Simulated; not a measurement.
# Single-point calculation of ZnSe

ZnSe (Fm-3m, 2 atoms in the cell), computed with DFT, PBE, PAW with the program's default frozen-core files, scalar-relativistic, no spin polarisation.

Its volume is 0.78 times that of the source entry. It belongs to a series of runs on one base structure; here: volume scaled by 0.78, to set the pressure.

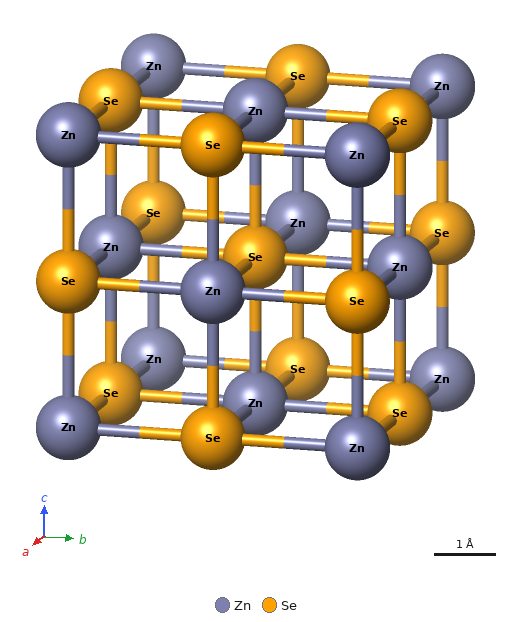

*The structure as given in the input (ball-and-stick view of the cell 4 times as large as that of the calculation, set on its symmetry axes, seen slightly off an axis).*

Near neighbours in the crystal (not all of them lie inside the picture): Zn has 6 Se at 2.47 Å; Se has 6 Zn at 2.47 Å.

## Results in brief

| quantity | value |
| --- | --- |
| outcome | converged |
| space group (tolerance 0.01 Å) | Fm-3m (225) |
| electrons treated | 28 |
| free energy | −8788.2703 eV |
| Fermi energy | 13.589 eV |
| pressure | 31.01 GPa |
| largest force (length of the vector) | under 0.001 eV/Å |
| hardware | 1 thread of Intel Xeon (Sapphire Rapids), 64 GiB of memory available, shared host |
| wall time | 2.1 s |
| peak memory | 0.4 GiB |

## Remarks

The cell is under a pressure of 31 GPa at this level, so it is not at its equilibrium volume.

## Input file
```yaml
crystal:
  lattice:
    - [0.0, 2.4703728562, 2.4703728562]
    - [2.4703728562, 0.0, 2.4703728562]
    - [2.4703728562, 2.4703728562, 0.0]
  atoms:
    - { symbol: Zn, position: [0.0, 0.0, 0.0] }
    - { symbol: Se, position: [0.5, 0.5, 0.5] }
kpoints:
  mp_grid: { grid: [14, 14, 14] }
scf:
  occupations: { method: fermi_dirac, width: 0.08 }
hamiltonian:
  xc: pbe
  pseudopotentials: { kind: paw }
output:
  forces: true
  stress: true
  eigenvalues: true
```

Launch command:
```bash
dft run input.yaml --threads 1 --pin off --max-ram 3584MiB --backend cpu --events-out ev --progress --plain --runs-dir out
```

## The program's output
```
Engine: dft, x86_64-unknown-linux-gnu
Pseudopotentials: kind: paw
Pseudopotential: Zn, paw, valence charge 12, recommended cutoff 420 eV (normal), Zn.paw
Pseudopotential: Se, paw, valence charge 16, recommended cutoff 420 eV (normal), Se.paw
Functional definition: PBE
  parameter kappa = 0.804
  parameter beta = 0.06672455060314922
  exchange = pbe_x(kappa = kappa, mu = beta*pi^2/3)
  correlation = pbe_c(beta = beta)
Crystal: 2 atoms, lattice volume = 30.152 Å³
Basis set: ecut = 420 eV, 609 PW (Γ), exchange–correlation on 48×48×48 points (8 copies of the dense FFT grid, shifted against one another)
Bands: 18, of which v1, the nominal top of the filled ones, is band 14 counted from 1 (13 counted from 0)
Symmetry: 48 space group operations
Space group: Fm-3m (ITA 225), of the structure as read, at distance tolerance 3.1e-5 Å
k-points: 104 of 2744
Non-local potential: Zn, projectors of the file, l = 0: 2, l = 1: 2, l = 2: 3, l = 3: 1
Non-local potential: Se, projectors of the file, l = 0: 2, l = 1: 2, l = 2: 3, l = 3: 1
PAW form: soft (Blöchl's): semilocal exchange-correlation on the pseudo side does not see the compensation charge
PAW one-centre angular grid: Zn, 590 points (default); XC on 64 Gauss nodes
PAW one-centre angular grid: Se, 590 points (default); XC on 64 Gauss nodes
Initial density: superposition of atomic densities (neutral atoms: chi_scale 0, normalization atom), corrected by the library's trained network
Initial wavefunctions: pseudopotential atomic-orbital guess
Functional: x = pbe(κ = 0.804, μ = 0.2195149727645171), c = pbe(β = 0.06672455060314922)
SCF iter   1: F=—  HF=-8788.270087 eV  |F-HF|=—  |Δ(HF+E_count)|=         —  Δρ=1.19e-3  dr2=1.83e-4  ethr=1.77e-3  ⟨swp⟩=5.2  Hψ=9245  notcnv=0
preconditioner: auto → Kerker (q_TF=auto, 2.695 Å⁻¹)  [metal: Δε(μ)=0.003 eV  Ē_g=13.425 eV  σ=0.080 eV  W_gap=0.01  n_scr=14 (ndim 8)  ℏωp=28.7 eV  f_vac=0.000  D(μ)=0.52/eV (n_scr^D=0)]
SCF iter   2: F=—  HF=-8788.270232 eV  |F-HF|=—  |Δ(HF+E_count)|=   1.45e-4  Δρ=6.18e-4  dr2=5.25e-5  ethr=6.54e-7  ⟨swp⟩=2.3  Hψ=4175  notcnv=0
SCF iter   3: F=—  HF=-8788.270256 eV  |F-HF|=—  |Δ(HF+E_count)|=   2.36e-5  Δρ=4.10e-4  dr2=2.24e-5  ethr=1.87e-7  ⟨swp⟩=2.0  Hψ=3307  notcnv=0
SCF iter   4: F=—  HF=-8788.270266 eV  |F-HF|=—  |Δ(HF+E_count)|=   1.07e-5  Δρ=6.83e-5  dr2=1.44e-6  ethr=7.99e-8  ⟨swp⟩=2.2  Hψ=3028  notcnv=0
SCF iter   5: F=—  HF=-8788.270265 eV  |F-HF|=—  |Δ(HF+E_count)|=   1.11e-6  Δρ=6.49e-5  dr2=7.72e-7  ethr=5.15e-9  ⟨swp⟩=2.0  Hψ=3335  notcnv=0
SCF iter   6: F=-8788.270265 eV  HF=-8788.270265 eV  |F-HF|=4.83e-9  |Δ(HF+E_count)|=   4.51e-7  Δρ=1.88e-5  dr2=9.47e-8  ethr=3.57e-10  ⟨swp⟩=3.9  Hψ=8419  notcnv=0
SCF 1 converged in 6 iterations: F = -8788.270265 eV  dr2 = 9.47e-8
  greatest PAW one-centre occupation: 1.000 electrons in one spin orbital (limit 2), on the Se atom at site 1 (counted from 0), in its partial waves of l = 2
```

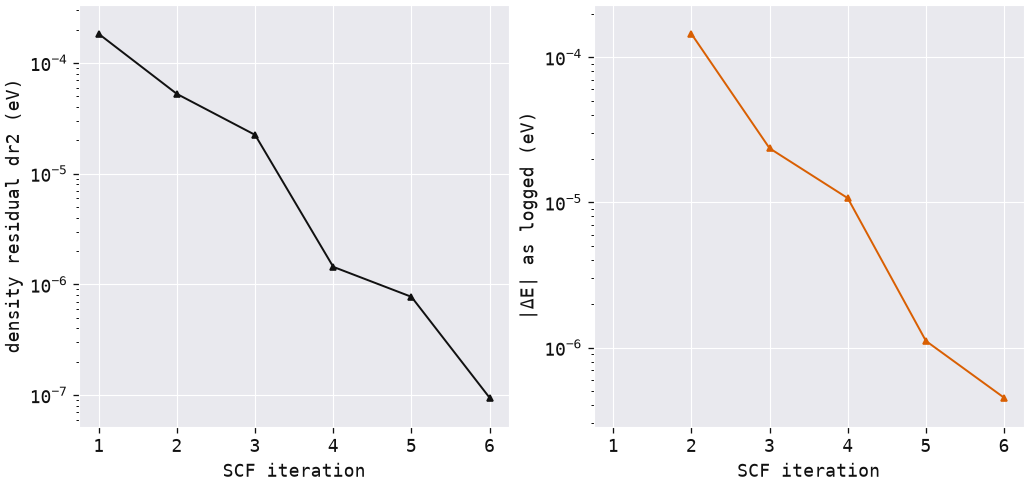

*Convergence of the self-consistent field: density residual dr2 and size of the energy change against the SCF iteration.*

The residual falls at every step.

```
SCF converged after 6 iterations
Free energy (F): -8788.270265 eV
Harris-Foulkes:  -8788.270265 eV  (|F-HF|=4.83e-9)
Internal energy: -8788.259576 eV  (E = F + TS)
E sigma→0 (E₀):  -8788.264921 eV
Entropy (-TS):   -0.010688 eV (-5.344 meV/atom)
Fermi energy:    13.588739 eV
--- Per-component energies (eV) ---
  E_band       = -218.501586
  E_kinetic    = 257.247056
  E_local      = -3433.477070  (includes V_loc(G=0)·N_el)
  E_nonlocal   = 18.334839
  E_hartree    = 1635.378734
  E_xc         = -245.103492
  E_vxc        = -155.196972  (∫ρ·V_xc dr)
  E_paw        = -3738.361524  (= ΣΔE_a)
  E_vpaw       = -176.146404  (= ΣTr[D̂ρ^β])
  E_aug_tail   = -0.000922  (compensation charges beyond the density's cutoff)
  E_ewald      = -3282.277198
  E_smearing   = -0.010688  (= −TS)
  E_closure    = -0.000000  (closes the sum)
  Σ components = -8788.270265   (vs F -8788.270265, Δ=0.00e0)
--- Forces (eV/Å), atoms counted from 1 ---
  atom   1  Zn     0.00000000     0.00000000     0.00000000
  atom   2  Se     0.00000000    -0.00000000    -0.00000000
  max |Σ_I F_I| component: 2.02e-29 eV/Å
--- Stress (GPa, compression-positive) ---
       31.009051      -0.000000      -0.000000
       -0.000000      31.009051       0.000000
       -0.000000      -0.000000      31.009051
  P = ⅓ Tr σ = 31.0091 GPa (310.091 kbar)
--- Band table (eV; the first three rows and the last of 104) ---
  k-point 0: bands = ["-34.0133", "-34.0133", "-34.0053", "-34.0053", "-34.0053", "-2.3385", "6.2446", "6.2446", "6.2632", "6.2632", "6.2632", "12.8418", "12.8418", "12.8418", "16.1066", "22.1936", "22.1936", "22.1936"]
  k-point 1: bands = ["-34.0133", "-34.0133", "-34.0052", "-34.0052", "-34.0052", "-2.2644", "6.2223", "6.2223", "6.2513", "6.2719", "6.2719", "12.1689", "12.8657", "12.8657", "16.6708", "21.6970", "22.2349", "22.2349"]
  k-point 2: bands = ["-34.0133", "-34.0133", "-34.0051", "-34.0050", "-34.0050", "-2.0458", "6.1562", "6.1562", "6.2096", "6.3004", "6.3004", "10.8585", "12.9365", "12.9365", "17.5341", "21.1705", "21.8200", "21.8200"]
  k-point 103: bands = ["-34.0138", "-34.0125", "-34.0047", "-34.0039", "-34.0025", "0.3263", "5.9209", "6.0413", "6.0750", "6.5474", "6.9981", "8.0084", "8.6625", "8.8404", "17.0328", "20.5292", "21.0580", "22.9717"]
```
